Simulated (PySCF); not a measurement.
```xyz
12

B     0.3683    1.1633    0.0169
C    -1.0316    0.4701   -0.1567
C    -0.7020   -1.0185    0.0588
O     0.6540   -1.2165   -0.2853
C     1.3936   -0.0316    0.0232
H     0.6136    2.2960    0.1169
H    -1.3818    0.6277   -1.1814
H    -1.8370    0.8013    0.4967
H    -0.8578   -1.2805    1.1180
H    -1.2943   -1.6968   -0.5586
H     1.8585   -0.1426    1.0185
H     2.2176    0.0275   -0.6929
```

Geometry: GFN2-xTB.

All numbers below come from PySCF, B3LYP/def2-SVPD, SCF density, gas phase.

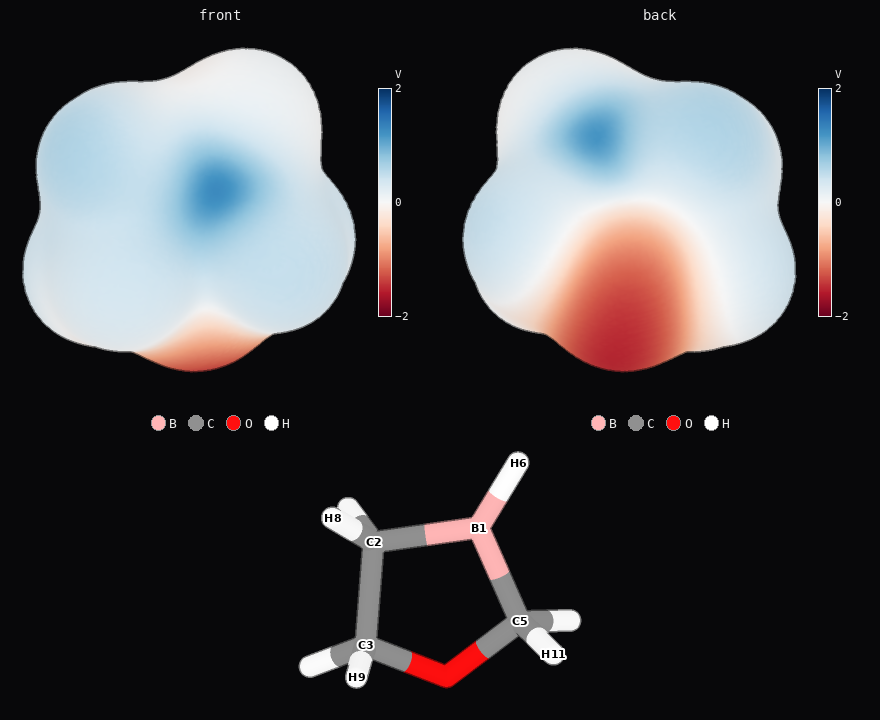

C₃H₇BO. The molecular electrostatic potential painted on the density surface at 0.001 e/bohr³, seen from the front and from behind; the colour scale runs from red (negative) to blue (positive). The bare structure is drawn below in the same view.

### Where is the surface potential most negative and most positive?

The most negative region (about −1.5 V) lies over O4, the most positive (about +1.2 V) over B1. O4 is a likely acceptor of a hydrogen bond.

Cost: a run of the TDDFT B3LYP/def2-SVPD calculation behind this (12 atoms in its input) needed 29 s on one thread of Arm Neoverse N1, with a peak memory of 0.66 GiB. The host was shared with other jobs, which can slow a run.
